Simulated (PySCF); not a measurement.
# C7H12O: a tour of settings

Aim: see how C7H12O (`C=COC(=C)CCC`) answers to the choice of functional, basis, grid and SCF options.

Computed with PySCF 2.14.0, with density-fitted response routines of our own, on a single molecule in the gas phase. Atoms are numbered from 0 throughout.

**1. The starting structure**

20 atoms, charge 0, multiplicity 1; geometry from: GFN2-xTB.

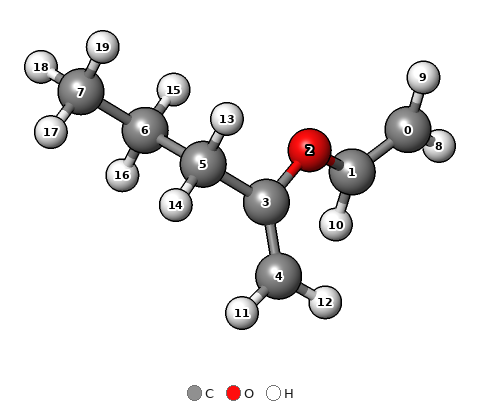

The starting geometry (carbon grey, oxygen red, hydrogen white), atoms numbered.

**2. Shielding tensors: BLYP/pcSseg-1**

What the job is given:

```
{"job": {"kind": "nmr", "xc": "BLYP", "basis": "pcSseg-1", "pop": false}, "charge": 0, "multiplicity": 1}
C      3.573725     0.415784     0.073408
C      2.450803     0.123490    -0.561964
O      1.321502    -0.225407     0.106684
C      0.298220    -0.848083    -0.556127
C      0.426824    -1.541581    -1.680297
C     -1.002841    -0.664814     0.172924
C     -1.461941     0.796217     0.124818
C     -2.779182     0.991401     0.863299
H      4.440963     0.743908    -0.466257
H      3.646457     0.340928     1.143154
H      2.361898     0.194195    -1.640619
H     -0.430274    -2.002565    -2.133090
H      1.370620    -1.692383    -2.173550
H     -0.862460    -0.957031     1.216156
H     -1.762454    -1.308101    -0.270788
H     -0.690573     1.423694     0.575340
H     -1.577563     1.100952    -0.918154
H     -3.566443     0.397477     0.403845
H     -3.078995     2.036316     0.838832
H     -2.683435     0.686279     1.902989
```

Level: GIAO BLYP/pcSseg-1 NMR shielding, non-relativistic, gas phase.

On the command line:

```
> OMP_NUM_THREADS=1 python probes_run.py task.json out
```

One launch serves the whole session: the jobs run in the order shown.

The log of the run:

```text
coarse grid: 16128 points
cycle   1  E = -348.6762601133  dE =  7.586e-01  |g| = 8.594e-01  |ddm| = 3.989e+00
cycle   2  E = -348.4243793419  dE =  2.519e-01  |g| = 1.349e+00  |ddm| = 1.846e+00
cycle   3  E = -348.8419406977  dE = -4.176e-01  |g| = 1.998e-01  |ddm| = 1.228e+00
cycle   4  E = -348.8496806784  dE = -7.740e-03  |g| = 5.922e-02  |ddm| = 1.817e-01
cycle   5  E = -348.8503248934  dE = -6.442e-04  |g| = 2.580e-02  |ddm| = 6.250e-02
cycle   6  E = -348.8504678390  dE = -1.429e-04  |g| = 1.034e-02  |ddm| = 3.062e-02
cycle   7  E = -348.8504930175  dE = -2.518e-05  |g| = 3.725e-03  |ddm| = 1.102e-02
cycle   8  E = -348.8504963461  dE = -3.329e-06  |g| = 1.138e-03  |ddm| = 3.551e-03
final grid: 154128 points
cycle   9  E = -348.9457149406  dE = -5.469e-05  |g| = 1.450e-02  |ddm| = 4.177e-02
cycle  10  E = -348.9455905659  dE =  1.244e-04  |g| = 2.805e-02  |ddm| = 3.002e-02
cycle  11  E = -348.9457536567  dE = -1.631e-04  |g| = 6.285e-03  |ddm| = 2.247e-02
cycle  12  E = -348.9457632198  dE = -9.563e-06  |g| = 8.495e-04  |ddm| = 5.856e-03
cycle  13  E = -348.9457633743  dE = -1.545e-07  |g| = 3.260e-04  |ddm| = 8.921e-04
cycle  14  E = -348.9457633987  dE = -2.441e-08  |g| = 1.106e-04  |ddm| = 3.045e-04
cycle  15  E = -348.9457634018  dE = -3.040e-09  |g| = 3.001e-05  |ddm| = 1.142e-04
cycle  16  E = -348.9457634020  dE = -1.780e-10  |g| = 1.370e-05  |ddm| = 3.113e-05
converged SCF energy = -348.9457634020

GIAO shielding tensors (ppm)
atom      isotropic    diamagn.    paramagn.     s11        s22        s33       span
  0 C       82.447     253.731    -171.284    -15.630    106.419    156.551    172.181
  1 C       23.722     252.785    -229.063    -78.320     57.967     91.517    169.837
  2 O      108.339     404.753    -296.414     35.631     58.524    230.863    195.232
  3 C        5.136     254.769    -249.633   -102.927     32.073     86.263    189.191
  4 C       92.745     255.654    -162.909     10.900    113.430    153.906    143.006
  5 C      131.215     250.096    -118.881    111.966    124.974    156.706     44.739
  6 C      147.101     248.230    -101.129    132.804    149.284    159.214     26.410
  7 C      159.802     243.981     -84.179    148.619    151.655    179.132     30.513
  8 H       27.454      28.147      -0.693     25.208     26.612     30.543      5.335
  9 H       27.071      32.656      -5.584     24.366     25.773     31.076      6.710
 10 H       25.137      32.452      -7.315     23.144     23.314     28.954      5.811
 11 H       27.691      32.671      -4.980     25.714     26.366     30.994      5.279
 12 H       27.844      31.794      -3.949     25.222     25.945     32.366      7.144
 13 H       29.571      33.257      -3.686     26.515     29.535     32.664      6.148
 14 H       29.858      33.502      -3.644     26.071     30.489     33.014      6.943
 15 H       29.848      34.260      -4.412     24.786     31.052     33.707      8.921
 16 H       30.510      32.957      -2.447     26.318     30.896     34.316      7.998
 17 H       30.843      28.607       2.236     27.021     29.224     36.283      9.262
 18 H       30.462      27.681       2.781     26.266     27.939     37.180     10.915
 19 H       30.885      29.559       1.326     27.136     29.251     36.270      9.134
```

It took 44 s on 1 thread of Arm Neoverse V1, shared host; peak memory 0.73 GiB.

The references, computed at this level on geometries of the same kind, shield at (ppm): 1H TMS 31.80, 13C TMS 178.1, 17O H2O 335.6. Their shielding less the atom's gives the shift. The references are single molecules in the gas phase, so shifts against H2O, NH3, PH3, H3PO4 or CFCl3 are not on the usual liquid scales and can be off by tens of ppm. Atoms listed in one row are averaged.

| atoms | environment | σ (ppm) | δ (ppm) |
| --- | --- | --- | --- |
| C3 | alkene carbon bearing oxygen | 5.1 | 172.9 |
| C1 | alkene carbon bearing oxygen | 23.7 | 154.3 |
| C0 | β carbon of an enol-ether or enamine type C=C | 82.4 | 95.6 |
| C4 | β carbon of an enol-ether or enamine type C=C | 92.7 | 85.3 |
| C5 | allylic sp3 CH2 | 131.2 | 46.8 |
| C6 | sp3 CH2 | 147.1 | 31.0 |
| C7 | methyl carbon | 159.8 | 18.3 |
| H10 | hydrogen on an alkene carbon bearing oxygen | 25.14 | 6.66 |
| H9 | hydrogen on a β carbon of an enol-ether or enamine type C=C | 27.07 | 4.73 |
| H8 | hydrogen on a β carbon of an enol-ether or enamine type C=C | 27.45 | 4.35 |
| H11 | hydrogen on a β carbon of an enol-ether or enamine type C=C | 27.69 | 4.11 |
| H12 | hydrogen on a β carbon of an enol-ether or enamine type C=C | 27.84 | 3.96 |
| H13, H14 | hydrogen on an allylic sp3 CH2 | 29.71 | 2.09 |
| H15, H16 | hydrogen on an sp3 CH2 | 30.18 | 1.62 |
| H17, H18, H19 | hydrogen on a methyl carbon | 30.73 | 1.07 |
| O2 | ether oxygen | 108.3 | 227.2 |

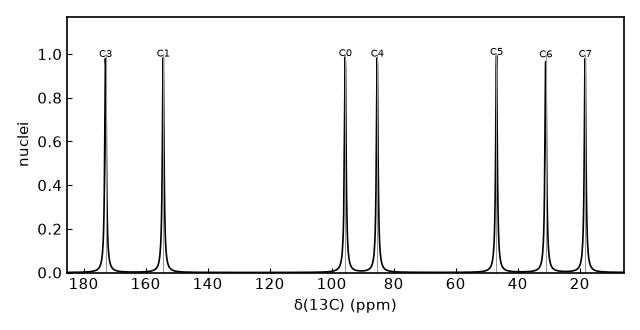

13C lines at the computed shifts, without couplings. Lines are broadened to a width of 0.62 ppm (Lorentzian).

**3. Excited states and response: HF/pcSseg-1**

Settings changed since step 2:

```diff
@@ -1,2 +1,2 @@
-{"job": {"kind": "nmr", "xc": "BLYP", "basis": "pcSseg-1", "pop": false}, "charge": 0, "multiplicity": 1}
+{"job": {"kind": "uv", "xc": "HF", "basis": "pcSseg-1", "nstates": 3, "ntriplets": 0, "tda": false}, "charge": 0, "multiplicity": 1}
 C      3.573725     0.415784     0.073408
```

With the program's defaults for keys left out, this is: TDDFT HF/pcSseg-1, vertical, gas phase, core orbitals frozen in the response.

The log of the run:

```text
final grid: 154128 points
cycle   1  E = -346.7083838791  dE =  1.838e+00  |g| = 5.955e-01  |ddm| = 3.753e+00
cycle   2  E = -346.8030827032  dE = -9.470e-02  |g| = 2.426e-01  |ddm| = 5.972e-01
cycle   3  E = -346.8158516405  dE = -1.277e-02  |g| = 8.252e-02  |ddm| = 2.262e-01
cycle   4  E = -346.8177435368  dE = -1.892e-03  |g| = 1.122e-02  |ddm| = 8.897e-02
cycle   5  E = -346.8177907052  dE = -4.717e-05  |g| = 4.181e-03  |ddm| = 1.594e-02
cycle   6  E = -346.8177981656  dE = -7.460e-06  |g| = 1.417e-03  |ddm| = 6.176e-03
cycle   7  E = -346.8177995012  dE = -1.336e-06  |g| = 7.059e-04  |ddm| = 2.776e-03
cycle   8  E = -346.8177997319  dE = -2.308e-07  |g| = 1.830e-04  |ddm| = 1.339e-03
cycle   9  E = -346.8177997549  dE = -2.295e-08  |g| = 6.435e-05  |ddm| = 4.553e-04
cycle  10  E = -346.8177997568  dE = -1.947e-09  |g| = 2.289e-05  |ddm| = 1.148e-04
cycle  11  E = -346.8177997571  dE = -2.760e-10  |g| = 6.785e-06  |ddm| = 4.340e-05
converged SCF energy = -346.8177997571

Static polarisability (au): isotropic 78.594, principal 55.155 82.959 97.666

Singlet excitations
state   eV       nm        f      main configurations
  1   7.1852    172.6   0.62916   H->L 0.71, H->L+1 0.13
  2   7.9170    156.6   0.41496   H-1->L 0.33, H->L+4 0.31, H->L+5 0.11
  3   8.1276    152.5   0.03862   H->L+2 0.52, H->L+1 0.20, H-1->L+3 0.08
```

Run time: 10 s. Hardware: 1 thread of Arm Neoverse V1, shared host; peak memory 0.88 GiB.

Frontier orbitals and where they lie:

| orbital | eV | atoms |
| --- | --- | --- |
| HOMO−3 | -13.14 | C6 21 %, C7 17 %, C5 15 % |
| HOMO−2 | -12.96 | C6 22 %, C5 14 %, C7 13 % |
| HOMO−1 | -10.33 | C0 26 %, C4 23 %, C1 22 % |
| HOMO | -9.01 | C4 31 %, C0 24 %, O2 17 % |
| LUMO | 4.16 | C0 20 %, C1 19 %, C4 16 % |
| LUMO+1 | 4.47 | H17 11 %, H16 10 %, H14 9 % |
| LUMO+2 | 4.86 | H10 23 %, H12 14 %, H8 12 % |

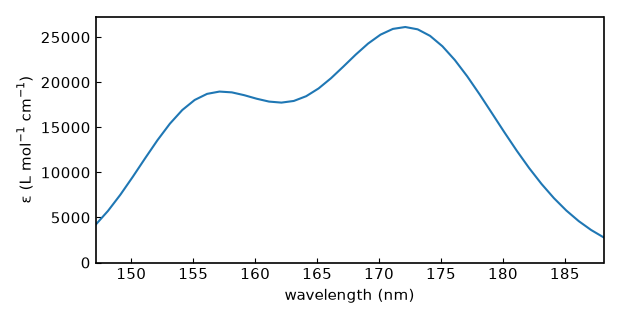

Absorption spectrum: each of the 3 states is a Gaussian band of 0.4 eV half-width at 1/e. Beyond the last state computed it falls off for lack of states.

Ground-state properties from the same run:

| property | computed |
| --- | --- |
| dipole moment (D) | 0.94 |
| polarisability (Å³) | 11.65 |
| HOMO–LUMO gap (eV) | 13.17 |
| −ε(HOMO) (eV) | 9.01 |

**4. Excited states and response: BLYP/def2-SVPD**

Settings changed since step 3:

```diff
@@ -1,2 +1,2 @@
-{"job": {"kind": "uv", "xc": "HF", "basis": "pcSseg-1", "nstates": 3, "ntriplets": 0, "tda": false}, "charge": 0, "multiplicity": 1}
+{"job": {"kind": "uv", "xc": "BLYP", "basis": "def2-SVPD", "nstates": 6, "ntriplets": 0, "tda": false, "scf": {"guess": "sap"}}, "charge": 0, "multiplicity": 1}
 C      3.573725     0.415784     0.073408
```

With the program's defaults for keys left out, this is: TDDFT BLYP/def2-SVPD, vertical, gas phase, core orbitals frozen in the response.

The log of the run:

```text
final grid: 154128 points
cycle   1  E = -323.3221650715  dE =  2.226e+01  |g| = 7.720e+00  |ddm| = 6.038e+02
cycle   2  E = -272.4745583667  dE =  5.085e+01  |g| = 1.309e+01  |ddm| = 6.147e+02
cycle   3  E = -332.7111973109  dE = -6.024e+01  |g| = 6.277e+00  |ddm| = 1.582e+02
cycle   4  E = -272.1604598929  dE =  6.055e+01  |g| = 1.200e+01  |ddm| = 5.059e+01
cycle   5  E = -347.7030181890  dE = -7.554e+01  |g| = 1.896e+00  |ddm| = 4.805e+01
cycle   6  E = -348.3654424598  dE = -6.624e-01  |g| = 1.139e+00  |ddm| = 4.885e+00
cycle   7  E = -348.6008568727  dE = -2.354e-01  |g| = 7.040e-01  |ddm| = 2.882e+00
cycle   8  E = -348.7122854742  dE = -1.114e-01  |g| = 3.005e-01  |ddm| = 1.595e+00
cycle   9  E = -348.7355497790  dE = -2.326e-02  |g| = 9.563e-02  |ddm| = 6.774e-01
cycle  10  E = -348.7377282333  dE = -2.178e-03  |g| = 4.153e-02  |ddm| = 1.801e-01
cycle  11  E = -348.7381169010  dE = -3.887e-04  |g| = 1.042e-02  |ddm| = 7.495e-02
cycle  12  E = -348.7381447027  dE = -2.780e-05  |g| = 1.491e-03  |ddm| = 3.031e-02
cycle  13  E = -348.7381452849  dE = -5.822e-07  |g| = 4.884e-04  |ddm| = 6.579e-03
cycle  14  E = -348.7381453259  dE = -4.100e-08  |g| = 2.877e-04  |ddm| = 1.432e-03
cycle  15  E = -348.7381453464  dE = -2.059e-08  |g| = 5.193e-05  |ddm| = 5.662e-04
cycle  16  E = -348.7381453470  dE = -5.285e-10  |g| = 2.969e-05  |ddm| = 1.419e-04
converged SCF energy = -348.7381453470

Static polarisability (au): isotropic 97.115, principal 73.803 98.434 119.110

Singlet excitations
state   eV       nm        f      main configurations
  1   5.1384    241.3   0.17131   H->L 0.84
  2   5.3868    230.2   0.01420   H->L+1 0.59, H->L+2 0.36
  3   5.6244    220.4   0.03803   H->L+2 0.48, H-1->L 0.29, H->L+1 0.15
  4   5.8027    213.7   0.02649   H->L+3 0.99
  5   6.0716    204.2   0.00310   H->L+4 1.00
  6   6.2943    197.0   0.02604   H->L+5 0.91
```

Run time: 72 s. Hardware: 1 thread of Arm Neoverse V1, shared host; peak memory 0.87 GiB.

In short: HOMO -5.27 eV, LUMO -0.78 eV; lowest singlet 5.14 eV.

[end of part 1 of 3]
